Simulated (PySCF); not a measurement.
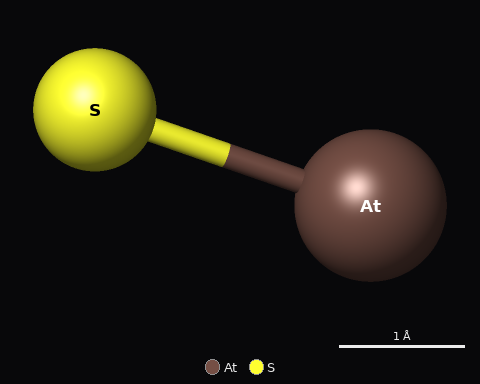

A diatomic species, drawn at its CCSD/cc-pVDZ(-PP) (UHF) bond length. The species has charge +1 and is a spin triplet. Singly occupied orbitals: π↑↑. Program: PySCF 2.14.0; At cc-pVDZ-PP with ECP60, S cc-pV(D+d)Z; scalar-relativistic core potentials.

Give the equilibrium distance, the harmonic wavenumber and the dissociation energy to ground-configuration atoms with CCSD/cc-pVDZ(-PP) (UHF).

The species is SAt⁺.

```csv
level,r_e (Å),ω_e (cm⁻¹),D_e (eV)
CCSD/cc-pVDZ(-PP) (UHF),2.368,397,2.51
```

The run warned: large T1 diagnostic.
